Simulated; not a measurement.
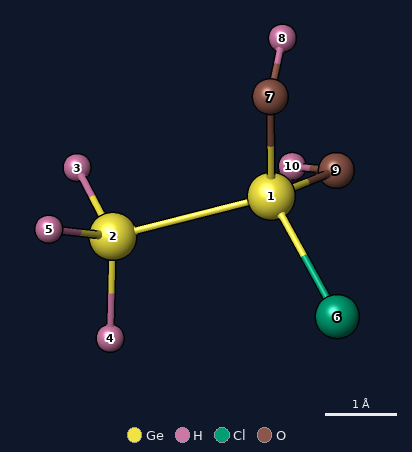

Ge₂H₅O₂Cl, before the relaxation. A ball-and-stick model, seen from a free direction.

The run prepares the start of a later molecular dynamics calculation, from a guessed geometry.

All numbers below come from RKS BLYP-D4/def2-SVP.

The input:
```yaml
crystal:
  periodic: [false, false, false]
  atoms:
    - { symbol: Ge, position_ang: [0.0, 0.0, 0.0] }
    - { symbol: Ge, position_ang: [0.0, 0.0, 2.4] }
    - { symbol: H, position_ang: [-1.3958, -0.4318, 2.9174] }
    - { symbol: H, position_ang: [1.0719, -0.9929, 2.9174] }
    - { symbol: H, position_ang: [0.324, 1.4247, 2.9174] }
    - { symbol: Cl, position_ang: [2.0935, 0.0, -0.7393] }
    - { symbol: O, position_ang: [-0.8337, 1.4443, -0.5894] }
    - { symbol: H, position_ang: [-1.7915, 1.2136, -0.8118] }
    - { symbol: O, position_ang: [-0.8337, -1.4443, -0.5894] }
    - { symbol: H, position_ang: [-1.2883, -1.91, 0.183] }
basis:
  gaussian: { orbitals: def2-SVP }
hamiltonian:
  xc: blyp
  dispersion: d4
relax:
  f_tol: 0.02
  max_steps: 40
```

Launched with:
```bash
dft run input.yaml --threads 4 --pin off --max-ram 5120MiB --backend cpu --events-out ev --progress --plain --runs-dir out
```

What does the optimiser find from here?

Answer. H10 moves most after the best rigid fit: 1.33 Å. Largest moves by element: H 1.33 Å, O 0.47 Å, Cl 0.38 Å, Ge 0.34 Å. Some distances before and after: Ge1–Ge2 2.400 → 2.452 Å, Ge1–O9 1.769 → 1.805 Å, O7–H8 1.010 → 0.979 Å, Ge1–O7 1.769 → 1.795 Å. Among the angles between lasting bonds that change: Ge2–Ge1–O9 109.5° → 116.7°, Cl6–Ge1–O9 109.5° → 104.9°, O7–Ge1–O9 109.5° → 106.7°. Among other motions, groups turn about Ge1–O9 by about 115°, Ge1–O7 by about 70°. Over 21 accepted moves (22 points after the start) the energy falls by 31.0 kJ/mol. Largest force component: 1.5 eV/Å at the start, 0.018 eV/Å at the end. The line search rejected the trial step at point 18 of the run, counted from 0.

The structure at the end:

```xyz
10

Ge   -0.2687   -0.0548    0.2092
Ge    0.0095    0.0938    2.6407
H    -1.3749    0.0193    3.3334
H     0.8968   -1.0972    3.0843
H     0.7146    1.4328    2.9713
Cl    1.7272   -0.0899   -0.7746
O    -1.2197    1.3708   -0.3255
H    -1.5263    1.2580   -1.2487
O    -1.1233   -1.5143   -0.4221
H    -0.4888   -2.1149   -0.8628
```

After the run, drawn alike:

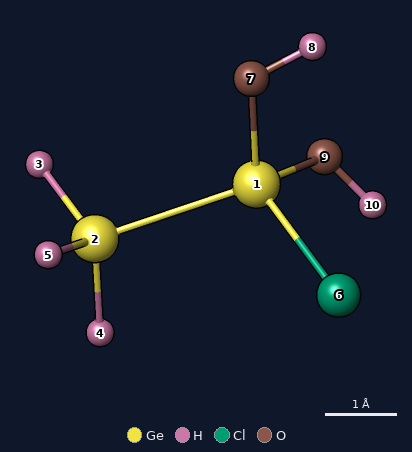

Run time: the BLYP-D4/def2-SVP relaxation behind this (10 atoms in its input) needed 39 s of wall time on 4 threads of Arm Neoverse V1, with a peak memory of 0.21 GiB. The host was shared, and the program was a development build.
